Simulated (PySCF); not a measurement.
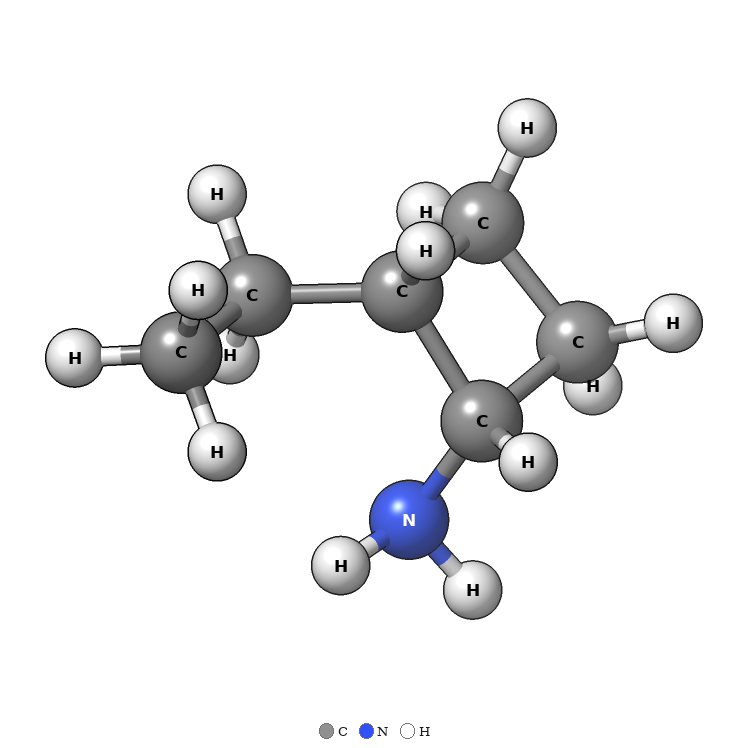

The computed structure is the end point of a GFN2-xTB optimisation. No frequency run is at hand to confirm it as a minimum. Level of theory: CAM-B3LYP/def2-SVPD, gas phase (PySCF 2.14.0). Excitations: vertical, linear response.

> Estimate the HOMO–LUMO gap.

9.49 eV.

> Estimate the lowest vertical singlet excitation.

6.25 eV.

> Estimate the brightest of the 8 lowest singlets.

7.34 eV.

> Give the HOMO energy (Kohn–Sham orbital) at this level.

−8.15 eV.

Cost: the TDDFT CAM-B3LYP/def2-SVPD run behind this (20 atoms in its input) took 2.9 min of wall time on one thread of Intel Xeon at 2.5 GHz, with a peak memory of 1.1 GiB. The host was shared with other jobs.
